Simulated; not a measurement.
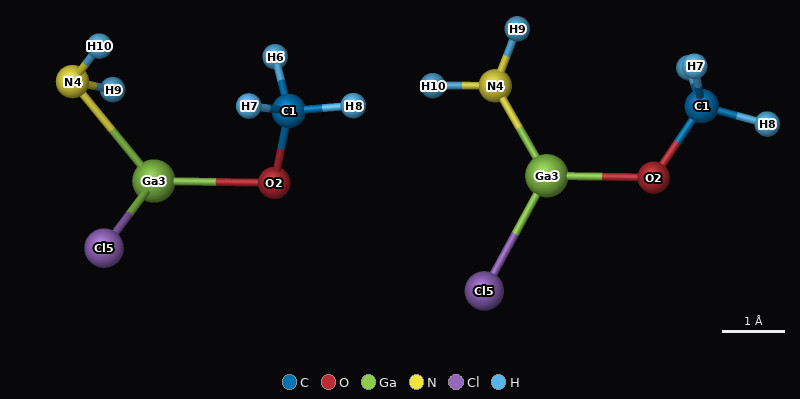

Two geometries of CH5ClGaNO (coarse preliminary run), drawn at one scale. One is the start of a relaxation, the other its converged end. Style: ball-and-stick. Shown at a tilt.

Theory: RKS PBE-D4/def2-SVP. Settings: force threshold 0.03 eV/Å; at most 200 steps.

> Which of the two is the end point?

The right one is the relaxed one. The start comes from a force field. After 16 accepted moves (17 points after the start) the energy has fallen by 420.7 kJ/mol. The largest force component goes from 4.5 to 0.022 eV/Å. The line search rejected the trial step at point 13 of the run, counted from 0. The largest move after the best rigid fit is that of H10, 1.55 Å. By element the largest moves are H 1.55 Å, Cl 1.03 Å, Ga 0.91 Å, O 0.83 Å, N 0.43 Å, C 0.24 Å. Near-neighbour distances that change, for instance: Ga3–N4 2.151 → 1.823 Å, O2–Ga3 2.048 → 1.797 Å, N4–H9 1.086 → 1.022 Å, C1–H6 1.177 → 1.117 Å. Bond angles that change, for instance: Ga3–N4–H9 51.0° → 119.8°, N4–Ga3–Cl5 89.3° → 120.7°, O2–Ga3–Cl5 98.1° → 115.8°.

Timing: the run behind this (10 atoms in its input) needed 27 s (wall time) on 4 threads of Arm Neoverse V2. The command was `dft run in.yaml --threads 4 --pin off --events-out ev --progress --plain --max-ram 10444MiB`. The host was shared with other jobs. The program was a development build.
